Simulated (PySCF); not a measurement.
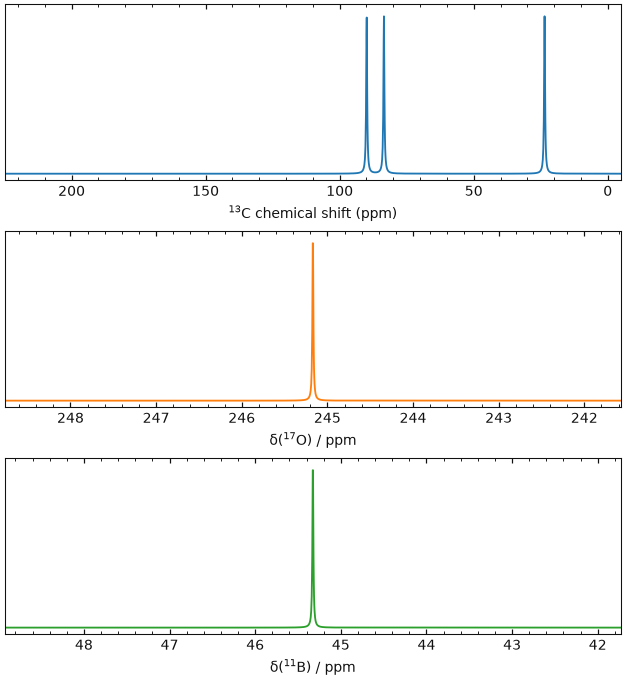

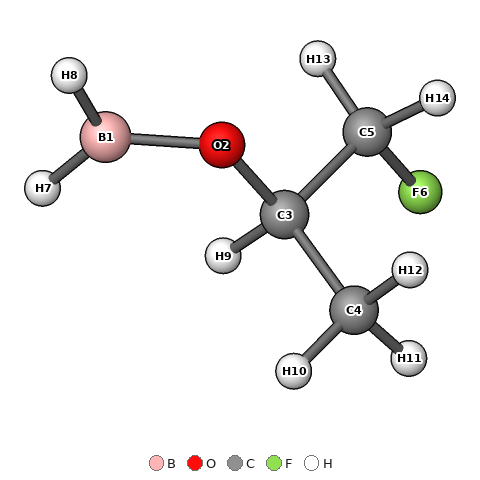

Spectrum and numbered structure of C₃H₈BFO, SMILES BO[C@H](C)CF. GIAO shifts, PBE0/pcSseg-1 in PySCF, at a GFN2-xTB geometry (no frequency check), against TMS for ¹³C, H₂O for ¹⁷O and BF₃.OEt₂ for ¹¹B computed at the same level (¹⁷O: a single water molecule, while the usual scale starts at liquid water and gives values some tens of ppm lower). Gas phase, fully decoupled, line heights follow the number of nuclei, widths are arbitrary (no quadrupolar broadening); values of one conformer, averaged over nuclei that symmetry or rotation about single bonds exchange, these motions taken as fast; other conformers aren't averaged in.

### Which ¹³C nuclei are the least shielded, and which the most?

Least shielded: C5 at 89.9 ppm. Most shielded: C4 at 23.6 ppm.

### Where does the ¹⁷O line lie?

At 245.2 ppm (O2).

### Where does the ¹¹B line lie?

At 45.3 ppm (B1).

Note: the tight-binding geometry is rougher than a DFT one and adds to the error.

Cost: the PBE0/pcSseg-1 NMR shielding run behind this (14 atoms in its input) needed 15 s on one thread of Arm Neoverse V1, with a peak memory of 0.7 GiB. The host was shared with other jobs.
